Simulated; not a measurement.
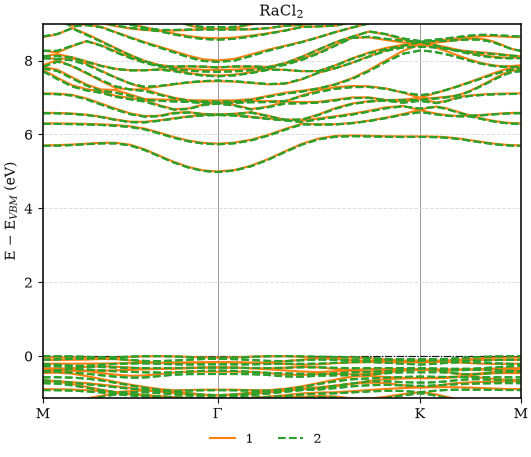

Band structures of a (001) slab cut from RaCl$_{2}$ (P-3m1), ended by Cl planes, 6 atoms in the cell, by two methods on the same cell. Each is counted from its own valence-band top.

**Which curve is which? The methods: PBE+D3(BJ), PBE+D3(BJ)+SOC.**

1 is PBE+D3(BJ); 2 is PBE+D3(BJ)+SOC. PBE+D3(BJ) gives a gap of 5.00 eV along the path and PBE+D3(BJ)+SOC gives a gap of 4.98 eV along the path. Spin-orbit coupling splits levels that are degenerate without it.

Settings. PBE+D3(BJ): DFT PBE+D3(BJ), scalar-relativistic, plane waves, PAW, no spin polarisation, 6×6×1 k mesh, 600 eV cutoff. PBE+D3(BJ)+SOC: DFT PBE+D3(BJ), spin-orbit coupling, plane waves, PAW, 6×6×1 k mesh, 600 eV cutoff.

Run times: of two timed runs behind this (inputs of 6 atoms), the shorter took 1.9 min of wall time and the longer 17 min, on 2 threads of Arm Neoverse V2. The hosts were shared with other jobs. The program was a development build.
